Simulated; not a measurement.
# H on Ti(0001): change of the work function, part 2 of 4

Aim: the work function of Ti(0001) at several coverages of H (fcc site), and the dipole that each adsorbate carries.

Plane-wave DFT, PBE, built-in PAW (set soft_1); PAW set soft_1.

So far, work function, upper face (eV): step 2 (the clean slab) 4.37.

### 3. Adsorbate added, k-mesh 4×4×1, coverage 0.111 ML

System of this step: H/Ti(0001). The cell holds 37 atoms: 36 Ti and 1 H. Cell: a = 8.850 Å, b = 8.850 Å, c = 25.905 Å, α = 90.0°, β = 90.0°, γ = 60.0°. Vacuum lies along c.

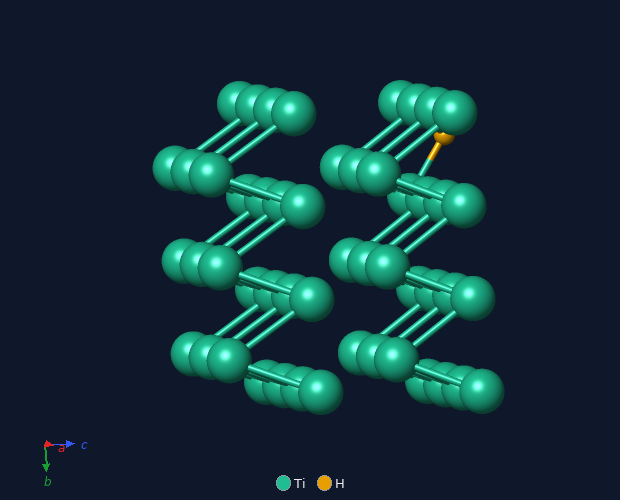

The cell of this step (titanium teal, hydrogen orange). Bonds to atoms that aren't drawn are left out. Some periodic images of atoms are drawn too.

The clean slab as it ended is repeated in the plane and the adsorbate is set on one face; the cell's size fixes the coverage, and the k-mesh shrinks with it to keep the sampling density about even. Adsorbate and upper layers relax, since the dipole depends on the height.

The input, input.yaml:

```yaml
crystal:
  lattice:
    - [8.8500000001, 0.0, 0.0]
    - [4.425, 7.6643248235, 0.0]
    - [0.0, 0.0, 25.9053905263]
  atoms:
    - { symbol: Ti, position: [0.2222222222, 0.2222222222, 0.3474180399] }
    - { symbol: Ti, position: [0.0, 0.0, 0.4378355148] }
    - { symbol: Ti, position: [0.2222222222, 0.2222222222, 0.5308695644] }
    - { symbol: Ti, position: [0.0, 0.0, 0.6145744501] }
    - { symbol: Ti, position: [0.2222222222, 0.5555555556, 0.3474180399] }
    - { symbol: Ti, position: [0.0, 0.3333333333, 0.4378355148] }
    - { symbol: Ti, position: [0.2222222222, 0.5555555556, 0.5308695644] }
    - { symbol: Ti, position: [0.0, 0.3333333333, 0.6145744501] }
    - { symbol: Ti, position: [0.2222222222, 0.8888888889, 0.3474180399] }
    - { symbol: Ti, position: [0.0, 0.6666666667, 0.4378355148] }
    - { symbol: Ti, position: [0.2222222222, 0.8888888889, 0.5308695644] }
    - { symbol: Ti, position: [0.0, 0.6666666667, 0.6145744501] }
    - { symbol: Ti, position: [0.5555555556, 0.2222222222, 0.3474180399] }
    - { symbol: Ti, position: [0.3333333333, 0.0, 0.4378355148] }
    - { symbol: Ti, position: [0.5555555556, 0.2222222222, 0.5308695644] }
    - { symbol: Ti, position: [0.3333333333, 0.0, 0.6145744501] }
    - { symbol: Ti, position: [0.5555555556, 0.5555555556, 0.3474180399] }
    - { symbol: Ti, position: [0.3333333333, 0.3333333333, 0.4378355148] }
    - { symbol: Ti, position: [0.5555555556, 0.5555555556, 0.5308695644] }
    - { symbol: Ti, position: [0.3333333333, 0.3333333333, 0.6145744501] }
    - { symbol: Ti, position: [0.5555555556, 0.8888888889, 0.3474180399] }
    - { symbol: Ti, position: [0.3333333333, 0.6666666667, 0.4378355148] }
    - { symbol: Ti, position: [0.5555555556, 0.8888888889, 0.5308695644] }
    - { symbol: Ti, position: [0.3333333333, 0.6666666667, 0.6145744501] }
    - { symbol: Ti, position: [0.8888888889, 0.2222222222, 0.3474180399] }
    - { symbol: Ti, position: [0.6666666667, 0.0, 0.4378355148] }
    - { symbol: Ti, position: [0.8888888889, 0.2222222222, 0.5308695644] }
    - { symbol: Ti, position: [0.6666666667, 0.0, 0.6145744501] }
    - { symbol: Ti, position: [0.8888888889, 0.5555555556, 0.3474180399] }
    - { symbol: Ti, position: [0.6666666667, 0.3333333333, 0.4378355148] }
    - { symbol: Ti, position: [0.8888888889, 0.5555555556, 0.5308695644] }
    - { symbol: Ti, position: [0.6666666667, 0.3333333333, 0.6145744501] }
    - { symbol: Ti, position: [0.8888888889, 0.8888888889, 0.3474180399] }
    - { symbol: Ti, position: [0.6666666667, 0.6666666667, 0.4378355148] }
    - { symbol: Ti, position: [0.8888888889, 0.8888888889, 0.5308695644] }
    - { symbol: Ti, position: [0.6666666667, 0.6666666667, 0.6145744501] }
    - { symbol: H, position: [0.1111111111, 0.1111111111, 0.6525819601] }
kpoints:
  mp_grid: { grid: [4, 4, 1] }
hamiltonian:
  xc: pbe
  pseudopotentials: { kind: paw, paw: { folder: soft_1 } }
scf:
  occupations: { method: fermi_dirac, width: 0.1 }
  convergence: { dr2_threshold: 1.0e-08 }
efield:
  axis: 3
  dipole_correction: true
  ramp_position: 0.97
  ramp_width: 0.06
relax:
  f_tol: 0.02
  max_steps: 60
  constraints:
    - { sites: [0, 1, 4, 5, 8, 9, 12, 13, 16, 17, 20, 21, 24, 25, 28, 29, 32, 33] }
output:
  write_potential: true
  write_density: true
  volumetric_format: npy
```

Started as:

```
$ dft run input.yaml --threads 4 --pin off --max-ram 16384MiB --backend cpu --events-out ev --progress --plain --runs-dir out
```

Numbers of over 12 decimals in the logs are rounded to 6 here.

The log of the run:

```text
[...]
Crystal: 37 atoms, lattice volume = 1757.144 Å³
Basis set: ecut = 420 eV, 34341 PW (Γ), exchange–correlation on 120×120×360 points (8 copies of the dense FFT grid, shifted against one another)
Bands: 260, of which v1, the nominal top of the filled ones, is band 217 counted from 1 (216 counted from 0)
Symmetry: 6 space group operations
[...]
k-points: 4 of 16 (time reversal used)
[...]
SCF iter   1: F=—  HF=-90019.371190 eV  |F-HF|=—  |Δ(HF+E_count)|=         —  Δρ=5.53e-2  dr2=6.16e2  ethr=3.10e-3  p=-0.000 e·Å  D=-2.78e-7 V/Å  ΔV_dip=0.00 eV  dr2_dipole=1.45e1  V_vac-E_F(+/−)=7.88/7.88 eV  ⟨swp⟩=10.8  Hψ=4818  notcnv=0
[...]
SCF iter  13: F=-89988.855512 eV  HF=-89988.855512 eV  |F-HF|=3.10e-8  |Δ(HF+E_count)|=   7.32e-7  Δρ=5.51e-7  dr2=5.77e-9  ethr=2.31e-12  p=0.026 e·Å  D=2.65e-3 V/Å  ΔV_dip=-0.07 eV  dr2_dipole=4.23e-11  V_vac-E_F(+/−)=4.35/4.42 eV  ⟨swp⟩=35.2  Hψ=13785  notcnv=0
SCF 1 converged in 13 iterations: F = -89988.855512 eV  dr2 = 5.77e-9
[...]
relax step   1: F+E_penalty+E_count = -89988.85551243 eV  Δ(F+E_penalty+E_count) = +0.000e0 eV  max|allowed force component| = 1.697e-1 eV/Å  Δτ_max = 0.0000 Å  (13 SCF iters, accepted)
[...]
SCF iter  10: F=-89988.866041 eV  HF=-89988.866041 eV  |F-HF|=9.81e-9  |Δ(HF+E_count)|=   2.89e-8  Δρ=2.72e-7  dr2=3.50e-9  ethr=2.31e-12  p=0.021 e·Å  D=2.13e-3 V/Å  ΔV_dip=-0.06 eV  dr2_dipole=2.98e-10  V_vac-E_F(+/−)=4.37/4.42 eV  ⟨swp⟩=20.8  Hψ=9919  notcnv=0
SCF 2 converged in 10 iterations: F = -89988.866041 eV  dr2 = 3.50e-9
[...]
relax step   2: F+E_penalty+E_count = -89988.86604060 eV  Δ(F+E_penalty+E_count) = -1.053e-2 eV  max|allowed force component| = 1.630e-1 eV/Å  Δτ_max = 0.1492 Å  (10 SCF iters, accepted)
SCF iter   1: F=—  HF=-89988.886227 eV  |F-HF|=—  |Δ(HF+E_count)|=         —  Δρ=1.51e-3  dr2=3.25e-1  ethr=5.79e-4  p=0.021 e·Å  D=2.13e-3 V/Å  ΔV_dip=-0.06 eV  dr2_dipole=6.48e-2  V_vac-E_F(+/−)=4.37/4.42 eV  ⟨swp⟩=2.2  Hψ=1673  notcnv=0
[...]
SCF iter   9: F=-89988.877500 eV  HF=-89988.877499 eV  |F-HF|=1.33e-8  |Δ(HF+E_count)|=   3.92e-8  Δρ=3.27e-7  dr2=3.98e-9  ethr=2.31e-12  p=0.022 e·Å  D=2.29e-3 V/Å  ΔV_dip=-0.06 eV  dr2_dipole=6.81e-11  V_vac-E_F(+/−)=4.36/4.42 eV  ⟨swp⟩=11.8  Hψ=7354  notcnv=0
SCF 3 converged in 9 iterations: F = -89988.877500 eV  dr2 = 3.98e-9
relax step   3: F+E_penalty+E_count = -89988.87749950 eV  Δ(F+E_penalty+E_count) = -1.146e-2 eV  max|allowed force component| = 9.860e-3 eV/Å  Δτ_max = 0.0504 Å  (9 SCF iters, accepted)
NSCF: frozen V_eff on 4 k-points
[...]
SCF converged after 9 iterations
Free energy (F): -89988.877500 eV
[...]
Internal energy: -89986.621158 eV  (E = F + TS)
E sigma→0 (E₀):  -89987.749329 eV
Entropy (-TS):   -2.256341 eV (-60.982 meV/atom)
Fermi energy:    2.041629 eV
Dipole field:    D = 0.002289 V/Å  (p = 0.022230 e·Å, saw-weighted, corrected)
Work function:   Φ+ = 4.3630 eV   Φ− = 4.4223 eV
[...]
--- Forces (eV/Å), atoms counted from 1 ---
  atom   1  Ti     0.00547946     0.00316357     0.60548867
  atom   2  Ti    -0.00245503    -0.00141741    -0.57733071
  atom   3  Ti    -0.00588267    -0.00339636     0.00160658
  atom   4  Ti    -0.00853914    -0.00493007     0.00724674
  atom   5  Ti    -0.00427355     0.00246733     0.60490084
  atom   6  Ti    -0.00000000     0.00283482    -0.57733071
  atom   7  Ti     0.00611071    -0.00352802    -0.00520087
  atom   8  Ti    -0.00000000     0.00986014     0.00724674
  atom   9  Ti     0.00000000    -0.00632713     0.60548867
  atom  10  Ti     0.00794250    -0.00458561    -0.62495221
  atom  11  Ti    -0.00000000     0.00679272     0.00160658
  atom  12  Ti     0.00370222    -0.00213748    -0.00384068
  atom  13  Ti     0.00000000    -0.00493467     0.60490084
  atom  14  Ti     0.00245503    -0.00141741    -0.57733071
  atom  15  Ti    -0.00000000     0.00705604    -0.00520087
  atom  16  Ti     0.00853914    -0.00493007     0.00724674
  atom  17  Ti     0.00427355     0.00246733     0.60490084
  atom  18  Ti    -0.00759743    -0.00438638    -0.60766176
  atom  19  Ti    -0.00611071    -0.00352802    -0.00520087
  atom  20  Ti    -0.00118973    -0.00068689     0.00228220
  atom  21  Ti    -0.00232276     0.00134105     0.59767759
  atom  22  Ti    -0.00000000     0.00877276    -0.60766176
  atom  23  Ti     0.00471641    -0.00272302    -0.00025112
  atom  24  Ti    -0.00000000     0.00137378     0.00228220
  atom  25  Ti    -0.00547946     0.00316357     0.60548867
  atom  26  Ti    -0.00000000     0.00917121    -0.62495221
  atom  27  Ti     0.00588267    -0.00339636     0.00160658
  atom  28  Ti    -0.00000000     0.00427496    -0.00384068
  atom  29  Ti     0.00000000    -0.00268210     0.59767759
  atom  30  Ti     0.00759743    -0.00438638    -0.60766176
  atom  31  Ti    -0.00000000     0.00544604    -0.00025112
  atom  32  Ti     0.00118973    -0.00068689     0.00228220
  atom  33  Ti     0.00232276     0.00134105     0.59767759
  atom  34  Ti    -0.00794250    -0.00458561    -0.62495221
  atom  35  Ti    -0.00471641    -0.00272302    -0.00025112
  atom  36  Ti    -0.00370222    -0.00213748    -0.00384068
  atom  37  H      0.00000000     0.00000000     0.00017517
  max |Σ_I F_I| component: 7.10e-5 eV/Å
--- Band table (eV) ---
  k-point 0: bands = [... 213 lower, 2.0307, 2.0318, 2.0318, 2.0725, 2.1178, 2.1279, 2.1279, 2.1323, ... 39 higher]
  k-point 1: bands = [... 213 lower, 1.9856, 1.9879, 2.0137, 2.0453, 2.0620, 2.1024, 2.1354, 2.1361, ... 39 higher]
  k-point 2: bands = [... 213 lower, 1.9518, 1.9542, 2.0482, 2.0613, 2.0626, 2.0706, 2.1194, 2.1745, ... 39 higher]
  k-point 3: bands = [... 213 lower, 1.9574, 1.9969, 2.0297, 2.0523, 2.0562, 2.1046, 2.1196, 2.1215, ... 39 higher]
--- Relaxed structure (3 steps of the walk, 3 accepted, 0 SCFs on fresh bases) ---
  F+E_penalty+E_count = -89988.87749950 eV   max|allowed force component| = 9.860e-3 eV/Å
  atoms:
    - { symbol: Ti, position: [0.222222, 0.222222, 0.347418] }
    - { symbol: Ti, position: [1.1111101403313757e-11, 1.111110140331376e-11, 0.437836] }
    - { symbol: Ti, position: [0.222153, 0.222153, 0.531032] }
    - { symbol: Ti, position: [0.00163106, 0.00163106, 0.615375] }
    - { symbol: Ti, position: [0.222222, 0.555556, 0.347418] }
    - { symbol: Ti, position: [1.1111112030448567e-11, 0.333333, 0.437836] }
    - { symbol: Ti, position: [0.221719, 0.555807, 0.530352] }
    - { symbol: Ti, position: [0.00163106, 0.330071, 0.615375] }
    - { symbol: Ti, position: [0.222222, 0.888889, 0.347418] }
    - { symbol: Ti, position: [-2.2222279572048365e-11, 0.666667, 0.437836] }
    - { symbol: Ti, position: [0.222153, 0.889028, 0.531032] }
    - { symbol: Ti, position: [-0.000566482, 0.666950, 0.614080] }
    - { symbol: Ti, position: [0.555556, 0.222222, 0.347418] }
    - { symbol: Ti, position: [0.333333, 1.1111101403313758e-11, 0.437836] }
    - { symbol: Ti, position: [0.555807, 0.221719, 0.530352] }
    - { symbol: Ti, position: [0.330071, 0.00163106, 0.615375] }
    - { symbol: Ti, position: [0.555556, 0.555556, 0.347418] }
    - { symbol: Ti, position: [0.333333, 0.333333, 0.437836] }
    - { symbol: Ti, position: [0.555807, 0.555807, 0.530352] }
    - { symbol: Ti, position: [0.334310, 0.334310, 0.613990] }
    - { symbol: Ti, position: [0.555556, 0.888889, 0.347418] }
    - { symbol: Ti, position: [0.333333, 0.666667, 0.437836] }
    - { symbol: Ti, position: [0.555095, 0.889119, 0.530340] }
    - { symbol: Ti, position: [0.334310, 0.664714, 0.613990] }
    - { symbol: Ti, position: [0.888889, 0.222222, 0.347418] }
    - { symbol: Ti, position: [0.666667, -2.2222234688031946e-11, 0.437836] }
    - { symbol: Ti, position: [0.889028, 0.222153, 0.531032] }
    - { symbol: Ti, position: [0.666950, -0.000566482, 0.614080] }
    - { symbol: Ti, position: [0.888889, 0.555556, 0.347418] }
    - { symbol: Ti, position: [0.666667, 0.333333, 0.437836] }
    - { symbol: Ti, position: [0.889119, 0.555095, 0.530340] }
    - { symbol: Ti, position: [0.664714, 0.334310, 0.613990] }
    - { symbol: Ti, position: [0.888889, 0.888889, 0.347418] }
    - { symbol: Ti, position: [0.666667, 0.666667, 0.437836] }
    - { symbol: Ti, position: [0.889119, 0.889119, 0.530340] }
    - { symbol: Ti, position: [0.666950, 0.666950, 0.614080] }
    - { symbol: H, position: [0.111111, 0.111111, 0.656395] }
```

Elapsed: 5.7 min, on 4 threads of Arm Neoverse V2, shared host; peak memory 7.5 GiB.

The steps of the relaxation:

```csv
step,energy less that of the first step (eV),largest force component (eV/Å)
1,0.0000,0.1697
2,-0.0105,0.1630
3,-0.0220,0.0099
```

Forces are held to the 6 operations that the run works with; a distortion that breaks them can't arise in this run.

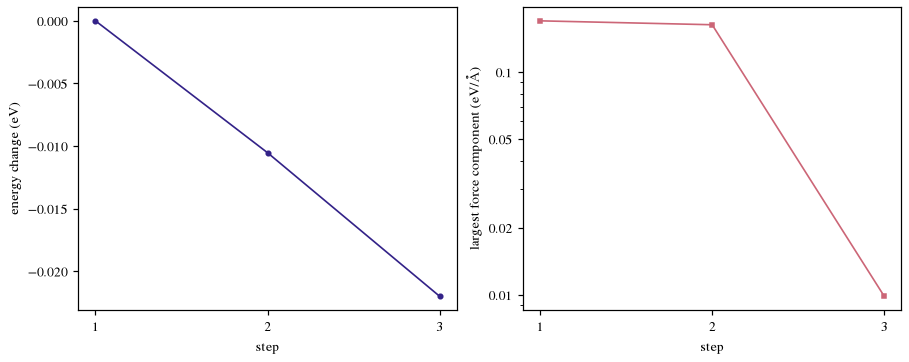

Energy and largest force along the relaxation.

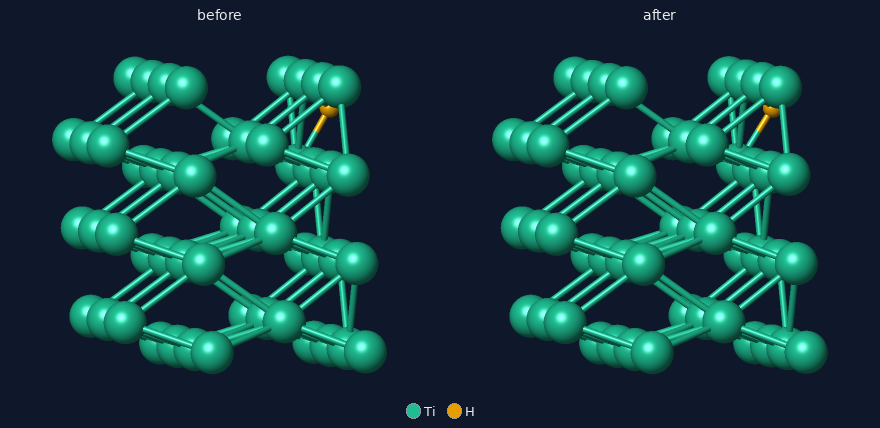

The structure before and after the relaxation, drawn at the same scale. Bonds to atoms that aren't drawn are left out.

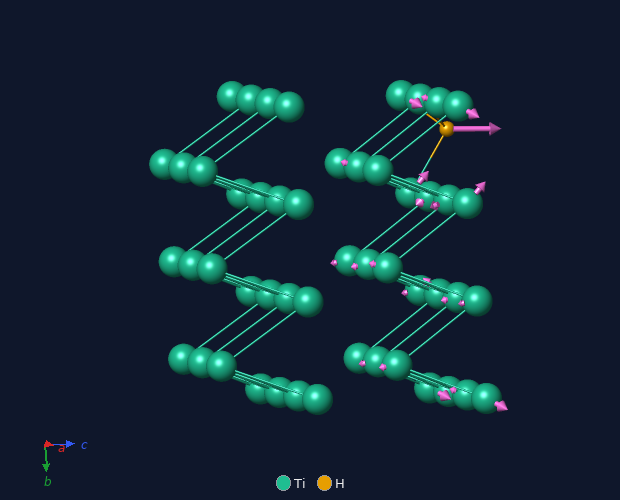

Displacements in the relaxation, exaggerated; the longest in the cell stands for 0.10 Å. Bonds to atoms that aren't drawn are left out. Some periodic images of atoms are drawn too.

The atoms that moved most (Å):

```csv
atom,dx,dy,dz,length
H37,0.000,0.000,0.099,0.099
Ti16,-0.022,0.013,0.021,0.032
Ti8,0.000,-0.025,0.021,0.032
Ti4,0.022,0.013,0.021,0.032
Ti24,0.000,-0.015,-0.015,0.021
Ti32,-0.013,0.007,-0.015,0.021
Ti20,0.013,0.007,-0.015,0.021
Ti23,-0.003,0.002,-0.014,0.014
```

Final coordinates:

```xyz
37
Lattice="8.8500 0.0000 0.0000 4.4250 7.6643 0.0000 0.0000 0.0000 25.9054" Properties=species:S:1:pos:R:3
Ti    2.9500    1.7032    9.0000
Ti    0.0000    0.0000   11.3423
Ti    2.9491    1.7026   13.7566
Ti    0.0217    0.0125   15.9415
Ti    4.4250    4.2580    9.0000
Ti    1.4750    2.5548   11.3423
Ti    4.4217    4.2599   13.7390
Ti    1.4750    2.5298   15.9415
Ti    5.9000    6.8127    9.0000
Ti    2.9500    5.1095   11.3423
Ti    5.9000    6.8138   13.7566
Ti    2.9462    5.1117   15.9080
Ti    5.9000    1.7032    9.0000
Ti    2.9500    0.0000   11.3423
Ti    5.9000    1.6993   13.7390
Ti    2.9283    0.0125   15.9415
Ti    7.3750    4.2580    9.0000
Ti    4.4250    2.5548   11.3423
Ti    7.3783    4.2599   13.7390
Ti    4.4380    2.5623   15.9056
Ti    8.8500    6.8127    9.0000
Ti    5.9000    5.1095   11.3423
Ti    8.8469    6.8145   13.7387
Ti    5.9000    5.0946   15.9056
Ti    8.8500    1.7032    9.0000
Ti    5.9000    0.0000   11.3423
Ti    8.8509    1.7026   13.7566
Ti    5.9000   -0.0043   15.9080
Ti   10.3250    4.2580    9.0000
Ti    7.3750    2.5548   11.3423
Ti   10.3250    4.2544   13.7387
Ti    7.3620    2.5623   15.9056
Ti   11.8000    6.8127    9.0000
Ti    8.8500    5.1095   11.3423
Ti   11.8031    6.8145   13.7387
Ti    8.8538    5.1117   15.9080
H     1.4750    0.8516   17.0042
```

Numbers from this step:

```yaml
energy_at_zero_smearing: -89987.7493 eV
work_function_upper_face: 4.363 eV
work_function_lower_face: 4.422 eV
dipole_along_the_normal: 0.02223 e·Å
step_between_the_vacuum_levels: -0.05930 eV
```

Running mean over 2.342 Å of the planar mean; the ramp of the sawtooth is left out. The electron's electrostatic potential energy less the Fermi level by z:

| z (Å) | electron's electrostatic potential energy less the Fermi level (eV) |
| --- | --- |
| 4 | 4.42 |
| 5 | 4.40 |
| 6 | 4.24 |
| 7 | 2.88 |
| 8 | -3.56 |
| 9 | -7.41 |
| 10 | -7.27 |
| 11 | -7.26 |
| 12 | -7.06 |
| 13 | -7.01 |
| 14 | -7.63 |
| 15 | -8.40 |
| 16 | -7.52 |
| 17 | -3.04 |
| 18 | 3.03 |
| 19 | 4.22 |
| 20 | 4.35 |
| 21 | 4.36 |
| 22 | 4.36 |

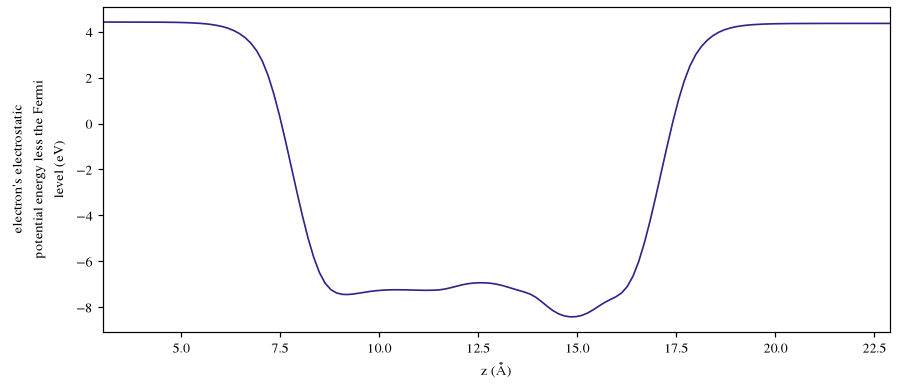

Electron's electrostatic potential energy less the Fermi level, plotted against z.

The relaxation took 3 steps and lowered the energy by 0.022 eV; the largest force on the free atoms ends at 0.0099 eV/Å.

The covered face has 4.36 eV, -0.01 eV against the clean one; the bare back face has moved by -0.00 eV, a measure of how thin the slab is.

(Part 2 of 4 ends here.)

[Logs are printed without paths, hosts, clocks, repeated set-up lines and the standing remarks that a program may print on its own settings, such as how far it seeks lower states.]

[Hosts, paths, dates, database ids (printed as entryN), source tags and the programs' standing remarks are cut or masked in the printed files.]

[Maps of the electrostatic potential energy from the program leave out the sawtooth potential of an applied field or a dipole correction, so their vacuum need not be flat; planar profiles and work functions include it.]
